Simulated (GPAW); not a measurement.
# Ga chain with one S atom in line: current against bias, fitted and tested on a withheld row

System: Ga chain with one S atom in line, 10 Ga and 1 S in the cell. Cell as run: a = 9.000, b = 9.000, c = 27.361 Å, angles 90.0, 90.0, 90.0°, 11 atoms. From the study “The basis that the transmission of a Ga chain with one S atom in line needs”.

Method: GPAW LCAO, PAW setups; Landauer transmission from Green's functions with principal layers (ASE), zero bias; GPAW LCAO, PAW setups; Landauer transmission from Green's functions with principal layers (ASE), zero bias (GPAW 26.7.0). Settings shared by all rows: DZP basis, PBE, grid spacing 0.2 Å, smearing width 0.1 eV, energies (-3, 3, 0.075) eV, broadening 0.0001 eV, 1×1×3 SCF mesh, 15 k-points along the leads, period 7.65 Å, temperature 300 K. The geometry was built from estimated bond lengths and not relaxed, so the numbers describe this model structure. The currents use the zero-bias T(E) throughout, which holds only while the bias is small against the distance to the nearest feature.

Current through one cell, from the zero-bias transmission. not self-consistent under bias; the bias window is split evenly.

The table, with one value held back:

| bias (V) | current (μA) |
| --- | --- |
| 0.1 | 14.3 |
| 0.2 | 28.2 |
| 0.5 | 64.0 |
| 1 | ? |
| 1.5 | 160.6 |
| 2 | 209.9 |

**Question.** Choose a law, fit it, and give the withheld current (bias = 1 V).

**Law.** With a transmission fixed at zero bias and a window split evenly, the current is odd in the bias: the first term is the conductance and the next ones follow the change of the transmission across the window. In symbols, I = c1 V + c3 V³ + c5 V⁵, with current in μA.

**Fit.** Least squares on 5 rows gives c1 = 134.214, c3 = -18.217 and c5 = 2.7258.

| bias (V) | computed | fit | computed − fit |
| --- | --- | --- | --- |
| 0.1 | 14.3 | 13.40 | 0.90 |
| 0.2 | 28.2 | 26.70 | 1.50 |
| 0.5 | 64.0 | 64.92 | -0.92 |
| 1.5 | 160.6 | 160.54 | 0.06 |
| 2 | 209.9 | 209.92 | -0.02 |

In this fit the linear term is a conductance of 1.73 G₀ (G₀ = 77.48 μS).

**Prediction.** At bias = 1 V the law predicts 118.72 μA. The computed value is 112.5 μA, 6.22 below the prediction (5.2 % of it). The row lies between fitted rows, so this is an interpolation. The miss is 7 times the rms residual of the fit, 0.88.

So the prediction fails: the law follows the fitted rows but not this one.

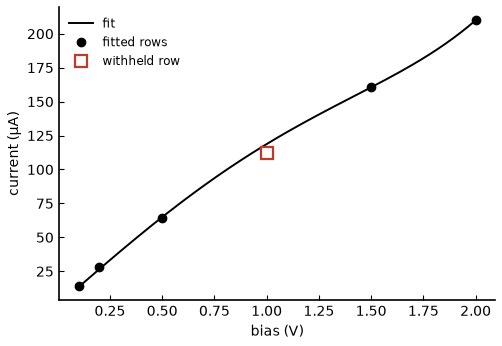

The rows, the fitted law and the withheld row.

The run (GPAW, transmission, PBE, LCAO, Ga10S, 11 atoms, k-mesh 1×1×3, basis dzp, transverse mesh 1×1) took 30 s on 1 thread of Arm Neoverse V2, shared host.

[Hosts, paths, dates, database ids (printed as entryN), source tags and the programs' standing remarks are cut or masked in the printed files.]
